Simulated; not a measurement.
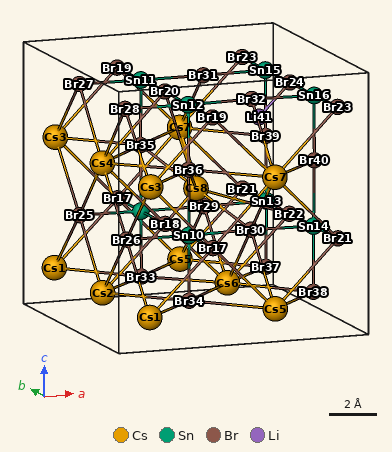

Starting structure of a defect cell of composition Cs$_{8}$Sn$_{8}$Br$_{24}$Li (cell charge +1). A ball-and-stick model of the cell of the calculation, reduced to other axes (origin shifted), seen slightly off an axis. Lengths and directions refer to the drawn axes.

Theory: DFT, PBEsol, PAW, plane waves.

Input
```yaml
crystal:
  lattice:
    - [11.500000, 0.000000, 0.000000]
    - [0.000000, 11.500000, 0.000000]
    - [0.000000, 0.000000, 11.500000]
  atoms:
    - { symbol: Cs, position: [0.999139, 0.001986, 0.996317] }
    - { symbol: Cs, position: [0.000153, 0.001673, 0.498919] }
    - { symbol: Cs, position: [0.001906, 0.500813, 0.999069] }
    - { symbol: Cs, position: [0.999653, 0.496888, 0.498439] }
    - { symbol: Cs, position: [0.500986, 0.999114, 0.999556] }
    - { symbol: Cs, position: [0.499579, 0.003688, 0.499987] }
    - { symbol: Cs, position: [0.499049, 0.501972, 0.000330] }
    - { symbol: Cs, position: [0.374445, 0.373652, 0.498941] }
    - { symbol: Sn, position: [0.249916, 0.247397, 0.247036] }
    - { symbol: Sn, position: [0.250597, 0.250155, 0.749788] }
    - { symbol: Sn, position: [0.248992, 0.748606, 0.249236] }
    - { symbol: Sn, position: [0.247608, 0.749295, 0.748985] }
    - { symbol: Sn, position: [0.752222, 0.250251, 0.249973] }
    - { symbol: Sn, position: [0.749774, 0.249700, 0.749793] }
    - { symbol: Sn, position: [0.747518, 0.750157, 0.248490] }
    - { symbol: Sn, position: [0.751174, 0.748707, 0.752007] }
    - { symbol: Br, position: [0.250512, 0.249617, 0.001044] }
    - { symbol: Br, position: [0.250551, 0.246793, 0.500186] }
    - { symbol: Br, position: [0.249844, 0.747954, 0.997566] }
    - { symbol: Br, position: [0.249238, 0.752728, 0.500995] }
    - { symbol: Br, position: [0.750793, 0.250482, 0.001041] }
    - { symbol: Br, position: [0.747098, 0.249529, 0.501930] }
    - { symbol: Br, position: [0.750667, 0.752069, 0.998298] }
    - { symbol: Br, position: [0.750636, 0.750394, 0.498492] }
    - { symbol: Br, position: [0.001958, 0.251194, 0.252292] }
    - { symbol: Br, position: [0.999754, 0.252915, 0.751928] }
    - { symbol: Br, position: [0.001710, 0.751301, 0.250051] }
    - { symbol: Br, position: [0.995097, 0.751875, 0.748399] }
    - { symbol: Br, position: [0.501058, 0.248896, 0.251571] }
    - { symbol: Br, position: [0.500467, 0.253060, 0.745475] }
    - { symbol: Br, position: [0.498726, 0.748341, 0.248733] }
    - { symbol: Br, position: [0.502037, 0.752870, 0.749509] }
    - { symbol: Br, position: [0.250409, 0.998304, 0.251161] }
    - { symbol: Br, position: [0.251686, 0.000626, 0.748984] }
    - { symbol: Br, position: [0.248053, 0.500109, 0.249193] }
    - { symbol: Br, position: [0.249318, 0.501361, 0.749659] }
    - { symbol: Br, position: [0.749205, 0.999142, 0.250064] }
    - { symbol: Br, position: [0.749717, 0.998112, 0.746952] }
    - { symbol: Br, position: [0.748964, 0.498880, 0.249741] }
    - { symbol: Br, position: [0.751720, 0.501040, 0.751757] }
    - { symbol: Li, position: [0.626422, 0.627776, 0.499717] }
  symmetry: { detect: false }
kpoints:
  mp_grid: { grid: [1, 1, 1], shift: [0.25, 0.25, 0.25] }
hamiltonian:
  xc: pbesol
total_charge: 1
scf:
  occupations: { method: fermi_dirac, width: 0.01 }
relax:
  f_tol: 0.03
  max_steps: 80
  escape_saddle: false
  adjacent_minimum: "off"
output:
  forces: true
  eigenvalues: true
  populations: true
  charged_corrections: { epsilon: 30 }
```

Launched with:
```bash
dft run in.yaml --threads 8 --pin off --max-ram 118750MiB --runs-dir r --events-out ev --progress --plain --backend cuda --devices 0,
```

### Where does the relaxation end?

After 16 geometry steps the energy has fallen by 10.433 eV per cell of the calculation. Largest force component: 20 eV/Å at the start, 0.009 eV/Å at the end. Cs8 moves most: 1.35 Å roughly along [2 0 1]. Largest moves by element: Cs 1.35 Å, Br 1.22 Å, Li 0.92 Å, Sn 0.25 Å. The cell stays as it was. Near-neighbour distances that change, for instance: Cs8–Br40 5.424 → 3.692 Å, Cs8–Br31 5.375 → 3.710 Å, Cs8–Br18 2.039 → 3.543 Å, Cs8–Br39 5.370 → 4.038 Å. New bonds form: Br31–Li41 (3.52 → 2.54 Å), Br32–Li41 (3.52 → 2.52 Å), Br40–Li41 (3.55 → 2.73 Å), Cs8–Br31 (5.37 → 3.71 Å). Bonds break: Cs5–Br31 (4.07 → 5.34 Å). Bond angles that change, for instance: Br30–Cs8–Br35 179.2° → 132.6°, Br29–Cs8–Br36 179.4° → 140.4°, Sn14–Br40–Sn16 179.3° → 142.2°. Cost: 22 s on 1 × NVIDIA GB300 Max-Q with 8 threads of Arm Neoverse-V2, peak memory 2.1 GiB.

The end point in the same view:

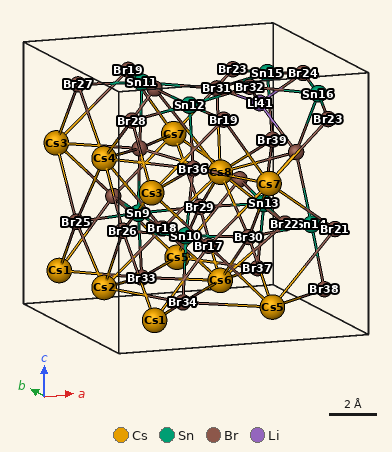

Limits of the set-up: the cell is charged, on a uniform background, and energies carry no finite-size correction.
